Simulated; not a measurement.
# Emission and its phonon sideband, S = 15.6

A model of a colour centre with displaced harmonic modes; the modes are chosen for illustration and stand for no material. The left panel shows one vibration and how strongly an electronic transition excites it, the right one the spectrum that follows, at 200 K and 400 K. The transition without any vibration lies at 1.577 eV (dashed).

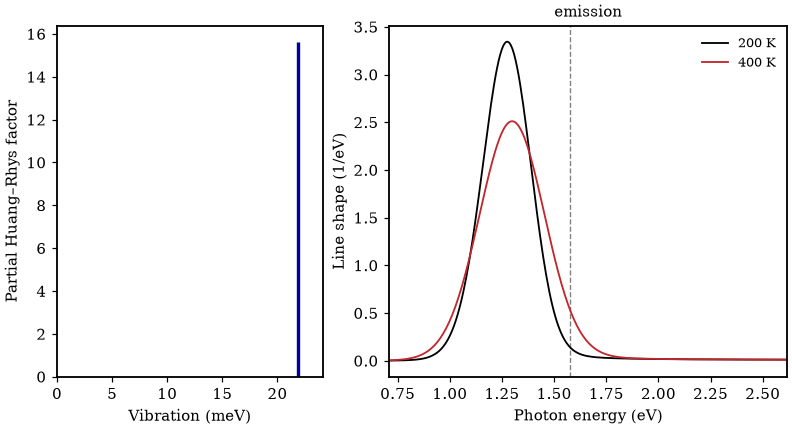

The Huang–Rhys factor is 15.60, the mean number of quanta that the transition leaves behind at low temperature, and the relaxation energy 0.34 eV. At absolute zero the zero-phonon line has a share exp(−15.60) = 1.7 × 10⁻⁷ of the line shape, before the factor of the photon energy that emission and absorption add, so the spectrum is all sideband. From 200 K to 400 K the emission's width at half height goes from 272 to 360 meV.

Values given without a source come from calculations.

Cost of the run (sum-sidebands (post-processing)): 0.69 s of wall time on 1 thread of Arm Neoverse N1, shared host.
